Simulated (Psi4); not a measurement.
# RbF (SMILES [F][Rb]): r2SCAN/def2-QZVPP (core potential, sweep point 6)

What is the vertical ionisation energy of RbF at r2SCAN/def2-QZVPP (core potential, sweep point 6)? 

Program for the calculation: Psi4 1.11.

**1. The structure to begin with**

RbF: 2 atoms, total charge 0, spin state singlet. SMILES: `[F][Rb]`. Geometry: a GFN2-xTB relaxation, a rough one for these elements and not checked as a minimum.

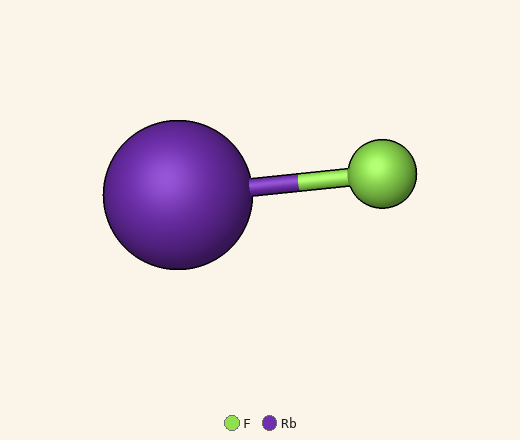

The structure, seen from a chosen angle (fluorine green, rubidium purple).

**2. A single-point energy at r2SCAN/def2-QZVPP (core potential, sweep point 6)**

File calc.in:

```
memory 1.6 GB

molecule {
  0 1
  F      0.000000     0.000000     0.000000
  Rb     0.000000     0.000000     2.197590
  symmetry c1
}

set basis def2-QZVPP
set puream true
set scf_type pk
set dft_radial_points 99
set dft_spherical_points 590

energy_value = energy("r2scan")
```

On the command line:

```bash
$ psi4 -i calc.in -o calc.out -n 1
```

calc.out:

```text
[...]
    !!!  WARNING: ECP capability is in beta. Please check occupations closely.  !!!
[...]
  Running in c1 symmetry.
[...]
  Nuclear repulsion =   19.504709278923730
[...]
  Multiplicity = 1
[...]
  Nalpha       = 9
  Nbeta        = 9
[...]
    Number of basis functions: 120
[...]
   @RKS iter   1:  -123.82102046909287   -5.73282e-01   5.94247e-03 ADIIS/DIIS
[...]
   @RKS iter   9:  -124.00582294340569   -4.67075e-08   4.86483e-07 DIIS
[...]
    Orbital Energies [Eh]
    ---------------------
    Doubly Occupied:
       1A    -24.265537     2A     -1.197105     3A     -0.906367
       4A     -0.580347     5A     -0.580347     6A     -0.563946
       7A     -0.186799     8A     -0.186799     9A     -0.178118
[...]
  @RKS Final Energy:  -124.00582294340569
   => Energetics <=
    Nuclear Repulsion Energy =             19.5047092789237304
    One-Electron Energy =                -220.4861480429869971
    Two-Electron Energy =                  91.2786288631507148
    DFT Exchange-Correlation Energy =     -14.3030130424931521
    Empirical Dispersion Energy =           0.0000000000000000
    VV10 Nonlocal Energy =                  0.0000000000000000
    Total Energy =                       -124.0058229434056898
[...]
 Multipole Moments:
 ------------------------------------------------------------------------------------
     Multipole            Electronic (a.u.)      Nuclear  (a.u.)        Total (a.u.)
 ------------------------------------------------------------------------------------
 L = 1.  Multiply by 2.5417464519 to convert [e a0] to [Debye]
 Dipole X            :         -0.0000000            0.0000000           -0.0000000
 Dipole Y            :         -0.0000000            0.0000000           -0.0000000
 Dipole Z            :         26.8991983          -23.7084696            3.1907287
 Magnitude           :                                                    3.1907287
[...]
```

Wall time 27 s (1 thread of AMD EPYC 7R43 (Zen 3), shared host); peak memory 0.73 GiB.

**3. The doublet cation**

File calc.dat:

```
memory 1600 mb

molecule {
  1 2
  F      0.000000     0.000000     0.000000
  Rb     0.000000     0.000000     2.197590
  symmetry c1
}

set basis def2-QZVPP
set reference uks
set puream true
set scf_type pk
set dft_radial_points 99
set dft_spherical_points 590
set maxiter 150

result, w = energy('r2scan', return_wfn=True)
```

On the command line:

```bash
$ psi4 calc.dat calc.out -n 1
```

calc.out:

```text
[...]
    !!!  WARNING: ECP capability is in beta. Please check occupations closely.  !!!
[...]
  Running in c1 symmetry.
[...]
  Nuclear repulsion =   19.504709278923730
[...]
  Multiplicity = 2
[...]
  Nalpha       = 9
  Nbeta        = 8
[...]
    Number of basis functions: 120
[...]
   @UKS iter   1:  -123.63846506521131   -3.90727e-01   1.99547e-03 ADIIS/DIIS
[...]
   @UKS iter   7:  -123.65892463716919   -7.28355e-08   9.82132e-07 DIIS
[...]
   @S^2 Observed:                7.526355277E-01
[...]
    Orbital Energies [Eh]
    ---------------------
    Alpha Occupied:
       1A    -24.804477     2A     -1.460084     3A     -1.406971
       4A     -0.855212     5A     -0.824030     6A     -0.824030
       7A     -0.709380     8A     -0.646727     9A     -0.646727
    Alpha Virtual:
      10A     -0.178574    11A     -0.106687    12A     -0.106271
      13A     -0.106271    14A     -0.082848    15A     -0.082846
      16A     -0.078279    17A     -0.078279    18A     -0.071884
      19A     -0.059441    20A     -0.039614    21A     -0.039614
      22A     -0.039142    23A     -0.039142    24A     -0.039074
      25A     -0.037073    26A     -0.037073    27A     -0.023324
[...]
  @UKS Final Energy:  -123.65892463716919
   => Energetics <=
    Nuclear Repulsion Energy =             19.5047092789237304
    One-Electron Energy =                -213.8593029949662139
    Two-Electron Energy =                  84.6727518944206281
    DFT Exchange-Correlation Energy =     -13.9770828155473446
    Empirical Dispersion Energy =           0.0000000000000000
    VV10 Nonlocal Energy =                  0.0000000000000000
    Total Energy =                       -123.6589246371691928
[...]
 Multipole Moments:
 ------------------------------------------------------------------------------------
     Multipole            Electronic (a.u.)      Nuclear  (a.u.)        Total (a.u.)
 ------------------------------------------------------------------------------------
 L = 1.  Multiply by 2.5417464519 to convert [e a0] to [Debye]
 Dipole X            :         -0.0000000            0.0000000           -0.0000000
 Dipole Y            :         -0.0000001            0.0000000           -0.0000001
 Dipole Z            :         24.4326348          -23.7084696            0.7241651
 Magnitude           :                                                    0.7241651
[...]
```

Wall time 36 s (1 thread of AMD EPYC 7R43 (Zen 3), shared host); peak memory 0.72 GiB.

**4. What came out**

At r2SCAN/def2-QZVPP (core potential, sweep point 6):

```
                                          quantity          value
                         singlet RbF: total energy  -124.00582 Eh
                        singlet RbF: dipole moment         8.11 D
                          singlet RbF: HOMO energy       -4.85 eV
                          singlet RbF: LUMO energy       -0.76 eV
                        singlet RbF: HOMO–LUMO gap        4.09 eV
                      doublet cation: total energy  -123.65892 Eh
doublet cation: HOMO energy (highest over α and β)      -16.82 eV
 doublet cation: LUMO energy (lowest over α and β)      -13.99 eV
                              doublet cation: ⟨S²⟩          0.753
vertical ionisation energy (to the doublet cation)       9.440 eV
```

In words: Removing an electron at fixed nuclei costs 9.44 eV (911 kJ/mol). The negative HOMO energy of the first species, 4.85 eV, lies 4.59 eV below that difference.
